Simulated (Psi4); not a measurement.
**Single-point calculation, with input and output: NbCl$_{2}$OF**

NbCl$_{2}$OF, computed with MP2/def2-TZVPP, RHF, core potentials def2 (Psi4 1.11).

The geometry comes from this level: PBE0-D4/def2-TZVP.

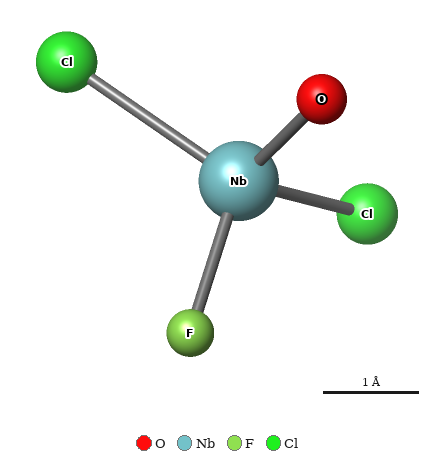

Fig. 1: The structure as given in the input (ball-and-stick view, seen at a tilt). Sticks mark near contacts.

**Input (cl2fnbo.dat)**
```
memory 1.6 GB

molecule molecule1 {
  0 1
  O      0.047400    -0.123500     1.721700
  Nb     0.070300    -0.070900     0.045800
  F      1.395400    -1.227900    -0.529300
  Cl    -1.979000    -0.724000    -0.700700
  Cl     0.515700     2.072600    -0.578900
  symmetry c1
}

set {
  basis def2-TZVPP
  reference rhf
  scf_type df
  num_frozen_docc 12
  guess sapgau
}

E, wfn = energy('mp2', return_wfn=True)
```

Machine: 1 thread of Intel Xeon (Granite Rapids), 128 GiB of memory available, shared host.

Launch command:
```bash
psi4 -n 1 cl2fnbo.dat cl2fnbo.out
```

**Output**
```
Psi4 1.11 release

   => Loading Basis Set <=

    Name: DEF2-TZVPP
    Role: ORBITAL
    Keyword: BASIS

    !!!  WARNING: ECP capability is in beta. Please check occupations closely.  !!!

         ---------------------------------------------------------
                                   SCF
                              RHF Reference
                        1 Threads,   1525 MiB Core
         ---------------------------------------------------------

  ==> Geometry <==

    Molecular point group: c1
    Full point group: C1

    Geometry (in Angstrom), charge = 0, multiplicity = 1:

       Center              X                  Y                   Z               Mass
    ------------   -----------------  -----------------  -----------------  -----------------
         O            0.135199747266    -0.200676620698     1.837999763089    15.994914619570
         NB           0.158099747266    -0.148076620698     0.162099763089    92.906373000000
         F            1.483199747266    -1.305076620698    -0.413000236911    18.998403162730
         CL          -1.891200252734    -0.801176620698    -0.584400236911    34.968852682000
         CL           0.603499747266     1.995423379302    -0.462600236911    34.968852682000

  Running in c1 symmetry.

  Rotational constants: A =      0.07942  B =      0.05372  C =      0.04321 [cm^-1]
  Rotational constants: A =   2380.93549  B =   1610.60366  C =   1295.45450 [MHz]
  Nuclear repulsion =  315.353071185841031

  Charge       = 0
  Multiplicity = 1
  Electrons    = 64
  Nalpha       = 32
  Nbeta        = 32

  ==> Algorithm <==

  SCF Algorithm Type is DF.
  DIIS enabled.
  MOM disabled.
  Fractional occupation disabled.
  Guess Type is SAPGAU.
  Energy threshold   = 1.00e-08
  Density threshold  = 1.00e-08
  Integral threshold = 1.00e-12

  ==> Primary Basis <==

  Basis Set: DEF2-TZVPP
    Blend: DEF2-TZVPP
    Number of shells: 66
    Number of basis functions: 202
    Number of Cartesian functions: 239
    Spherical Harmonics?: true
    Max angular momentum: 4

  Core potential: DEF2-TZVPP
    Number of shells: 4
    Number of ECP primitives: 14
    Number of ECP core electrons: 28
    Max angular momentum: 3

   => Loading Basis Set <=

    Name: (DEF2-TZVPP AUX)
    Role: JKFIT
    Keyword: DF_BASIS_SCF

   => Loading Basis Set <=

    Name: SAP_HELFEM_LARGE
    Role: ORBITAL
    Keyword: SAPGAU_BASIS

  ==> Integral Setup <==

  DFHelper Memory: AOs need 0.200 GiB; user supplied 1.118 GiB.
  SCF_SUBTYPE=INCORE selected. In-core MEM_DF algorithm will be used.
  Using in-core AOs.

  ==> MemDFJK: Density-Fitted J/K Matrices <==

    J tasked:                   Yes
    K tasked:                   Yes
    wK tasked:                   No
    Memory [MiB]:              1144
    Algorithm:                 Core
    Schwarz Cutoff:           1E-12
    Mask sparsity (%):       8.6021
    Fitting Condition:        1E-10

   => Auxiliary Basis Set <=

  Basis Set: (DEF2-TZVPP AUX)
    Blend: DEF2-UNIVERSAL-JKFIT
    Number of shells: 175
    Number of basis functions: 665
    Number of Cartesian functions: 880
    Spherical Harmonics?: true
    Max angular momentum: 6

  Minimum eigenvalue in the overlap matrix is 2.1052419250E-03.
  Reciprocal condition number of the overlap matrix is 4.4312153989E-04.
    Using symmetric orthogonalization.

  ==> Pre-Iterations <==

   -------------------------------------------------------
    Irrep   Nso     Nmo     Nalpha   Nbeta   Ndocc  Nsocc
   -------------------------------------------------------
     A        202     202      32      32      32       0
   -------------------------------------------------------
    Total     202     202      32      32      32       0
   -------------------------------------------------------

  ==> Iterations <==

                           Total Energy        Delta E     RMS |[F,P]|

   @DF-RHF iter   1: -1021.67561896907876   -1.02168e+03   3.54405e-02 DIIS/ADIIS
   @DF-RHF iter   2: -1064.09898660768363   -4.24234e+01   5.08443e-02 DIIS/ADIIS
   @DF-RHF iter   3: -1138.80398100837738   -7.47050e+01   2.33748e-02 DIIS/ADIIS
   @DF-RHF iter   4: -1142.55374533387976   -3.74976e+00   1.92548e-02 DIIS/ADIIS
   @DF-RHF iter   5: -1149.04354741192719   -6.48980e+00   6.49468e-03 DIIS/ADIIS
   @DF-RHF iter   6: -1149.59703711422571   -5.53490e-01   4.54840e-03 DIIS/ADIIS
   @DF-RHF iter   7: -1149.99276967290461   -3.95733e-01   1.19807e-03 DIIS/ADIIS
   @DF-RHF iter   8: -1150.01908347943754   -2.63138e-02   7.66973e-04 DIIS/ADIIS
   @DF-RHF iter   9: -1150.02759443890523   -8.51096e-03   2.31533e-04 DIIS/ADIIS
   @DF-RHF iter  10: -1150.02871111282457   -1.11667e-03   9.94547e-05 DIIS
   @DF-RHF iter  11: -1150.02909617182149   -3.85059e-04   2.07677e-05 DIIS
   @DF-RHF iter  12: -1150.02912694609586   -3.07743e-05   7.93938e-06 DIIS
   @DF-RHF iter  13: -1150.02913353688564   -6.59079e-06   2.71315e-06 DIIS
   @DF-RHF iter  14: -1150.02913425702172   -7.20136e-07   1.14179e-06 DIIS
   @DF-RHF iter  15: -1150.02913439021336   -1.33192e-07   5.29483e-07 DIIS
   @DF-RHF iter  16: -1150.02913442332533   -3.31120e-08   1.88939e-07 DIIS
   @DF-RHF iter  17: -1150.02913442699810   -3.67277e-09   5.68876e-08 DIIS
   @DF-RHF iter  18: -1150.02913442727800   -2.79897e-10   2.18761e-08 DIIS
   @DF-RHF iter  19: -1150.02913442732142   -4.34284e-11   8.74118e-09 DIIS
  Energy and wave function converged.

  ==> Post-Iterations <==

    Orbital Energies [Eh]
    ---------------------

    Doubly Occupied:

       1A   -104.859546     2A   -104.859538     3A    -26.320270
       4A    -20.612658     5A    -10.589629     6A    -10.589621
       7A     -8.055955     8A     -8.055947     9A     -8.055299
      10A     -8.055290    11A     -8.055170    12A     -8.055162
      13A     -2.975295    14A     -1.911763    15A     -1.887635
      16A     -1.868653    17A     -1.568241    18A     -1.249551
      19A     -1.112286    20A     -1.105724    21A     -0.715167
      22A     -0.695996    23A     -0.687229    24A     -0.588646
      25A     -0.588146    26A     -0.569245    27A     -0.547606
      28A     -0.542182    29A     -0.519007    30A     -0.499226
      31A     -0.497320    32A     -0.487284

    Virtual:

      33A      0.018427    34A      0.027080    35A      0.057860
      36A      0.074106    37A      0.081612    38A      0.085642
      39A      0.087156    40A      0.102572    41A      0.105356
      42A      0.248225    43A      0.294028    44A      0.306005
      45A      0.318812    46A      0.322721    47A      0.330786
      48A      0.374746    49A      0.380065    50A      0.396988
      51A      0.439359    52A      0.469706    53A      0.482654
      54A      0.495007    55A      0.501502    56A      0.506592
      57A      0.574697    58A      0.578781    59A      0.597959
      60A      0.601400    61A      0.616191    62A      0.655708
      63A      0.675144    64A      0.686927    65A      0.692742
      66A      0.708136    67A      0.732546    68A      0.765696
      69A      0.770916    70A      0.807751    71A      0.879527
      72A      0.904606    73A      0.940530    74A      0.972843
      75A      0.987043    76A      1.019946    77A      1.035092
      78A      1.048731    79A      1.075566    80A      1.113149
      81A      1.136554    82A      1.195232    83A      1.219924
      84A      1.288200    85A      1.299910    86A      1.312126
      87A      1.409460    88A      1.410777    89A      1.454966
      90A      1.665800    91A      1.689833    92A      1.748145
      93A      1.765053    94A      1.832248    95A      1.839930
      96A      1.848234    97A      1.855084    98A      1.965489
      99A      1.967409   100A      2.070111   101A      2.072126
     102A      2.090865   103A      2.094064   104A      2.111084
     105A      2.115608   106A      2.129281   107A      2.149176
     108A      2.168201   109A      2.171132   110A      2.197223
     111A      2.220904   112A      2.230576   113A      2.244458
     114A      2.298988   115A      2.326114   116A      2.341461
     117A      2.347019   118A      2.361191   119A      2.365181
     120A      2.374262   121A      2.382128   122A      2.431045
     123A      2.438435   124A      2.467836   125A      2.481281
     126A      2.500016   127A      2.516757   128A      2.519885
     129A      2.543538   130A      2.546608   131A      2.560301
     132A      2.560547   133A      2.597831   134A      2.615108
     135A      2.645434   136A      2.659689   137A      2.686843
     138A      2.737018   139A      2.773400   140A      2.903483
     141A      2.915942   142A      3.005865   143A      3.016572
     144A      3.091987   145A      3.104843   146A      3.199524
     147A      3.397054   148A      3.456712   149A      3.472692
     150A      3.503353   151A      3.666038   152A      3.860667
     153A      3.876766   154A      4.229302   155A      4.620669
     156A      4.992949   157A      5.550321   158A      5.557042
     159A      5.688560   160A      5.696673   161A      5.802072
     162A      5.819493   163A      6.030237   164A      6.819565
     165A      6.824454   166A      7.246256   167A      7.256500
     168A      7.365692   169A      7.368007   170A      7.374203
     171A      7.398369   172A      7.400731   173A      7.449917
     174A      7.477377   175A      7.492171   176A      8.631094
     177A      8.634029   178A      8.648426   179A      8.654486
     180A      8.715383   181A      8.741770   182A      8.754669
     183A      8.777820   184A      8.779024   185A      8.792899
     186A      8.901517   187A      8.908017   188A      9.223421
     189A      9.244143   190A      9.428092   191A     11.469610
     192A     11.480201   193A     11.491564   194A     11.499625
     195A     11.769731   196A     11.778166   197A     22.668020
     198A     25.886573   199A     25.913414   200A     45.256619
     201A     58.786193   202A     79.058220

    Final Occupation by Irrep:
              A
    DOCC [    32 ]
    NA   [    32 ]
    NB   [    32 ]

  @DF-RHF Final Energy: -1150.02913442732142

   => Energetics <=

    Nuclear Repulsion Energy =            315.3530711858410314
    One-Electron Energy =               -2237.2038394970404624
    Two-Electron Energy =                 771.8216338838778938
    Total Energy =                      -1150.0291344273214236

Computation Completed

Properties will be evaluated at   0.000000,   0.000000,   0.000000 [a0]

Properties computed using the SCF density matrix

 Multipole Moments:

 ------------------------------------------------------------------------------------
     Multipole            Electronic (a.u.)      Nuclear  (a.u.)        Total (a.u.)
 ------------------------------------------------------------------------------------

 L = 1.  Multiply by 2.5417464519 to convert [e a0] to [Debye]
 Dipole X            :         10.1413941          -10.2143782           -0.0729841
 Dipole Y            :         -9.4084451            9.4979454            0.0895004
 Dipole Z            :          8.3346788           -8.8906232           -0.5559443
 Magnitude           :                                                    0.5678125

 ------------------------------------------------------------------------------------

	total time  =          4 seconds =       0.07 minutes

  //>>>>>>>>>>>>>>>>>>>>>>>>>>>>>>>>>>>//
  //               DFMP2               //
  //<<<<<<<<<<<<<<<<<<<<<<<<<<<<<<<<<<<//

   => Loading Basis Set <=

    Name: (DEF2-TZVPP AUX)
    Role: RIFIT
    Keyword: DF_BASIS_MP2

	 --------------------------------------------------------
	                          DF-MP2
	      2nd-Order Density-Fitted Moller-Plesset Theory
	              RMP2 Wavefunction,   1 Threads

	 --------------------------------------------------------

   => Auxiliary Basis Set <=

  Basis Set: (DEF2-TZVPP AUX)
    Blend: DEF2-TZVPP-RI
    Number of shells: 144
    Number of basis functions: 574
    Number of Cartesian functions: 770
    Spherical Harmonics?: true
    Max angular momentum: 6

	 --------------------------------------------------------
	                 NBF =   202, NAUX =   574
	 --------------------------------------------------------
	   CLASS    FOCC     OCC    AOCC    AVIR     VIR    FVIR
	   PAIRS      12      32      20     170     170       0
	 --------------------------------------------------------

	-----------------------------------------------------------
	 ==================> DF-MP2 Energies <====================
	-----------------------------------------------------------
	 Reference Energy          =   -1150.0291344273214236 [Eh]
	 Singles Energy            =      -0.0000000000000000 [Eh]
	 Same-Spin Energy          =      -0.3818190466784428 [Eh]
	 Opposite-Spin Energy      =      -0.9610615658359080 [Eh]
	 Correlation Energy        =      -1.3428806125143509 [Eh]
	 Total Energy              =   -1151.3720150398357873 [Eh]
	-----------------------------------------------------------
	 ================> DF-SCS-MP2 Energies <==================
	-----------------------------------------------------------
	 SCS Same-Spin Scale       =       0.3333333333333333 [-]
	 SCS Opposite-Spin Scale   =       1.2000000000000000 [-]
	 SCS Same-Spin Energy      =      -0.1272730155594809 [Eh]
	 SCS Opposite-Spin Energy  =      -1.1532738790030894 [Eh]
	 SCS Correlation Energy    =      -1.2805468945625704 [Eh]
	 SCS Total Energy          =   -1151.3096813218839998 [Eh]
	-----------------------------------------------------------

	total time  =          1 seconds =       0.02 minutes

    Psi4 run time: 0:00:05.14
```

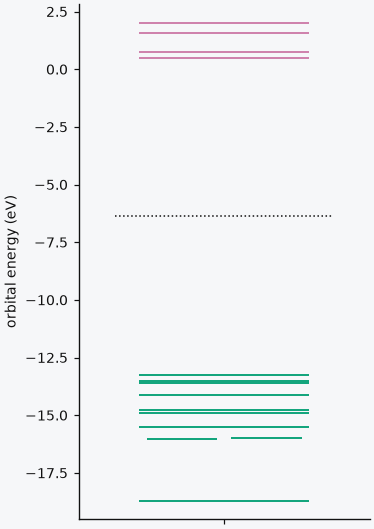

Fig. 2: Orbital energies near the frontier (SCF reference); the dotted line parts filled from empty levels, and levels within 0.02 eV of each other stand side by side. Highest filled −13.26 eV, lowest empty 0.50 eV, 13.76 eV apart.

**Key numbers**

```json
{"quantity": "outcome", "value": "converged"}
{"quantity": "total energy", "value": "−1151.372015 hartree"}
{"quantity": "SCF energy", "value": "−1150.029134 hartree"}
{"quantity": "MP2 energy", "value": "−1151.372015 hartree"}
{"quantity": "correlation energy", "value": "−1.342881 hartree"}
{"quantity": "basis functions", "value": "202"}
{"quantity": "HOMO of the SCF reference", "value": "−13.26 eV"}
{"quantity": "LUMO of the SCF reference", "value": "0.50 eV"}
{"quantity": "wall time", "value": "6 s"}
{"quantity": "peak memory", "value": "0.48 GiB"}
```
